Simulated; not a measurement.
```sh
dft run in.yaml --threads 2 --pin off --events-out ev --progress --plain --max-ram 4352MiB
```

```yaml
crystal:
  periodic: [false, false, false]
  atoms:
    - {symbol: C, position_ang: [-1.249813, -0.990209, -0.634001]}
    - {symbol: N, position_ang: [-0.420116, -0.332855, -0.213117]}
    - {symbol: Al, position_ang: [1.007800, 0.798465, 0.511234]}
    - {symbol: H, position_ang: [-2.035425, -1.612636, -1.032524]}
    - {symbol: H, position_ang: [2.307052, 0.476344, -0.279809]}
    - {symbol: H, position_ang: [0.390502, 1.660890, 1.648218]}
basis:
  gaussian: {orbitals: def2-TZVPP}
total_charge: 1
hamiltonian: {xc: {name: B3LYP}, dispersion: d4}
```

What structure does this define?

The species is CH3AlN(+). The point group is C2v. All atoms lie on one plane. Coordination: 1 C linear; 1 N linear; 1 Al trigonal planar.

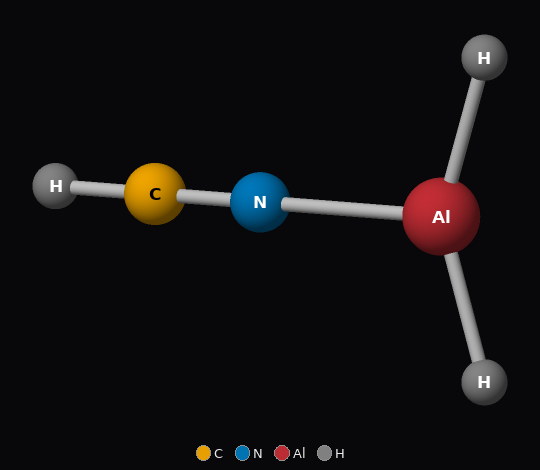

The B3LYP-D4/def2-TZVPP run behind this (6 atoms in its input) took 2.1 s (wall time) on 2 threads of Arm Neoverse V1. The host was shared, so the time is rough. The program was a development build.
